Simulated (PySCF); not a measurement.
NMR shielding calculation of GaH$_{3}$

GaH$_{3}$ (gallium hydride (gah3)), SMILES [GaH3], computed with GIAO B3LYP/cc-pVTZ NMR shielding, non-relativistic, gas phase (PySCF 2.14.0).

The geometry comes from this level: GFN2-xTB. It belongs to a series of runs on one base structure; here: B3LYP/cc-pVTZ; aux def2-universal-jkfit; conv 1e-11. Figures and captions count atoms from 1; the log counts them from 0 in places.

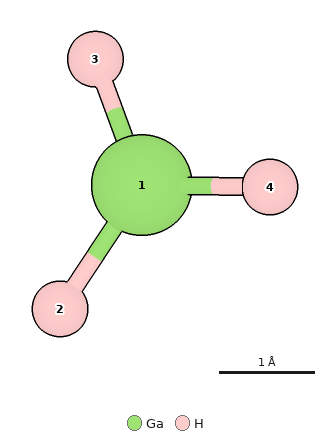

The structure as given in the input (ball-and-stick view, seen at a tilt; atoms are numbered from 1 in the order of the input). Sticks mark near contacts.

The input
```
{"job": {"kind": "nmr", "xc": "B3LYP", "basis": "cc-pVTZ", "pop": true, "scf": {"aux": "def2-universal-jkfit", "conv": 1e-11}}, "charge": 0, "multiplicity": 1}
Ga     0.002202     0.001167    -0.005674
H      0.000942     1.567704    -0.013349
H      1.360186    -0.780468     0.004606
H     -1.353095    -0.783630    -0.008437
```

The first line tells a small driver script what to run in PySCF; the rest is the geometry in Å.

Machine: 1 CPU thread, shared host.

Run as:
```bash
OMP_NUM_THREADS=1 python <driver script> task.json out
```

Output
```
final grid: 29408 points
cycle   1  E = -1926.6875273543  dE = -6.267e-01  |g| = 4.544e-01  |ddm| = 8.288e+00
cycle   2  E = -1926.6849804570  dE =  2.547e-03  |g| = 4.855e-01  |ddm| = 6.043e+00
cycle   3  E = -1926.7140909123  dE = -2.911e-02  |g| = 1.216e-02  |ddm| = 4.027e+00
cycle   4  E = -1926.7141305863  dE = -3.967e-05  |g| = 1.605e-03  |ddm| = 8.080e-02
cycle   5  E = -1926.7141314013  dE = -8.150e-07  |g| = 3.315e-04  |ddm| = 1.636e-02
cycle   6  E = -1926.7141314311  dE = -2.980e-08  |g| = 1.403e-05  |ddm| = 4.721e-03
cycle   7  E = -1926.7141314311  dE = -4.093e-11  |g| = 4.275e-07  |ddm| = 1.469e-04
cycle   8  E = -1926.7141314311  dE =  1.000e-11  |g| = 1.370e-07  |ddm| = 4.303e-06
cycle   9  E = -1926.7141314311  dE = -3.638e-12  |g| = 7.590e-09  |ddm| = 8.548e-07
converged SCF energy = -1926.7141314311

GIAO shielding tensors (ppm)
atom      isotropic    diamagn.    paramagn.     s11        s22        s33       span
  0 Ga    1244.251    2635.779   -1391.528   1059.991   1060.228   1612.533    552.542
  1 H       25.062      27.308      -2.247     19.967     22.341     32.877     12.910
  2 H       25.060      27.305      -2.245     19.968     22.340     32.871     12.903
  3 H       25.064      27.312      -2.249     19.966     22.342     32.884     12.918
```

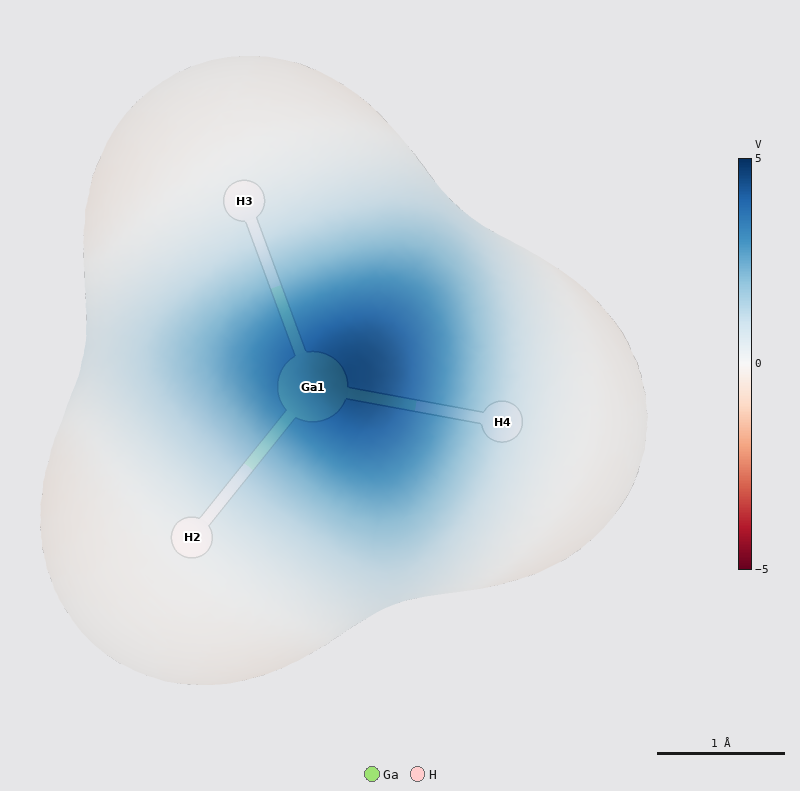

The molecular electrostatic potential painted on the density surface at 0.004 e/bohr³, seen at a tilt; the colour scale runs from red (negative) to blue (positive). Its dipole moment is zero.

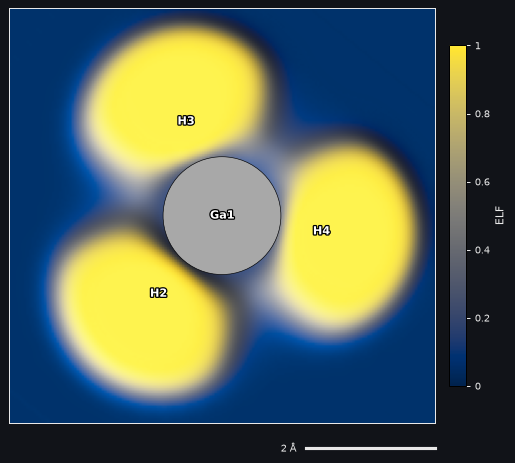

ELF on the molecular plane. Grey discs, where drawn, cover atomic cores. The section cuts through Ga and H sites. Ga–H (1.57 Å): the ELF climbs to about 1 towards the hydrogen, as it does in any bond to H.

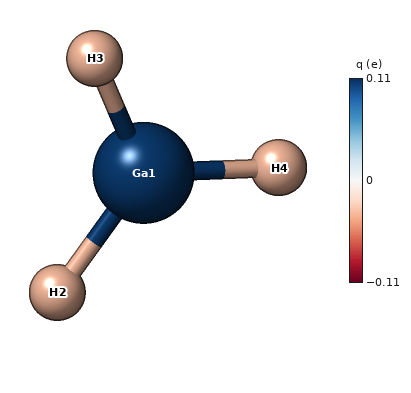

Mulliken charges, as the colour of each atom (ball-and-stick view, seen at a tilt; atoms are numbered from 1 in the order of the input). By element: Ga +0.10 and H −0.03 e.

Results in brief

| quantity | value |
| --- | --- |
| outcome | converged |
| total energy | −1926.714131 hartree |
| HOMO | −8.41 eV |
| LUMO | −2.13 eV |
| dipole moment | 0.00 D |
| isotropic shielding, Ga | 1244.3 ppm |
| isotropic shielding, H | 25.1 ppm |
| wall time | 7.2 s |
| peak memory | 0.35 GiB |

Remarks

Settings chosen away from the usual ones: B3LYP/cc-pVTZ; aux def2-universal-jkfit; conv 1e-11. Spin–orbit coupling is left out, which matters for the heavy atoms.

Hardware: one thread of Arm Neoverse N1. The machine was shared with other jobs.
